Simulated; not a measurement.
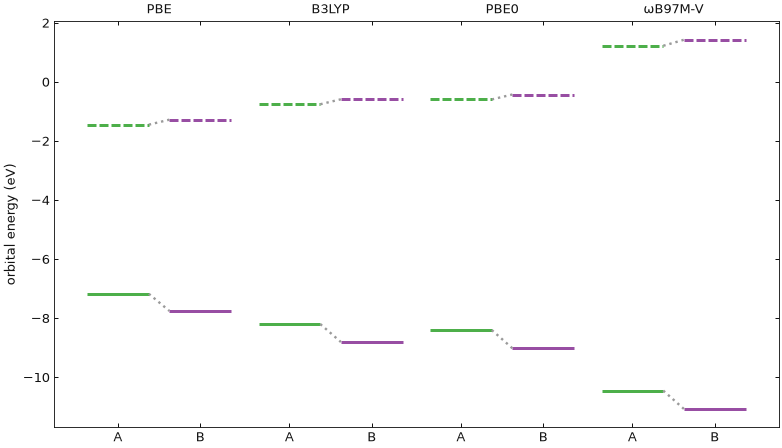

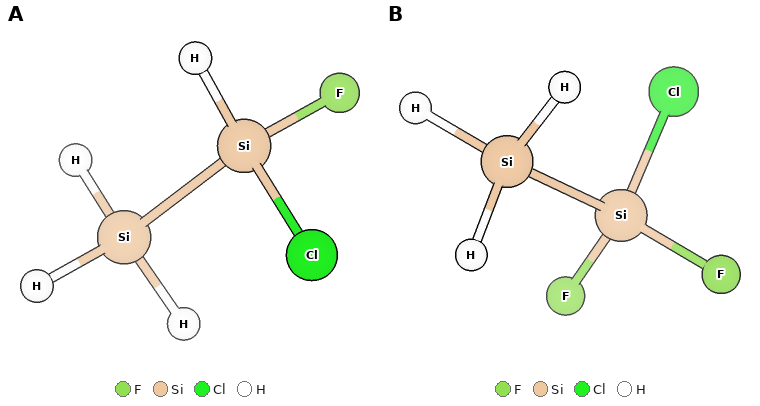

One change: A, Si₂H₄ClF (SMILES F[Si@@H]([SiH3])Cl), becomes B, Si₂H₃ClF₂ (SMILES F[Si](F)([SiH3])Cl). H on Si is replaced by F. HOMO (solid) and LUMO (dashed) computed in def2-TZVPP at PBE0-D4/def2-TZVP geometries, both minima by their frequencies, gas phase. Empty levels above zero depend strongly on the basis.

What does the change do to HOMO and LUMO?

PBE: the HOMO falls by 0.58 eV, the LUMO rises by 0.17 eV, and the separation goes from 5.72 to 6.47 eV. B3LYP: the HOMO falls by 0.61 eV, the LUMO rises by 0.17 eV, and the separation goes from 7.44 to 8.22 eV. PBE0: the HOMO falls by 0.62 eV, the LUMO rises by 0.17 eV, and the separation goes from 7.81 to 8.59 eV. ωB97M-V: the HOMO falls by 0.62 eV, the LUMO rises by 0.20 eV, and the separation goes from 11.68 to 12.50 eV.

Do the functionals agree on the effect?

They agree on the direction for both levels; the HOMO shift lies between −0.62 and −0.58 eV and the LUMO shift between 0.17 and 0.20 eV, while the separations themselves differ by up to 6.0 eV between functionals.
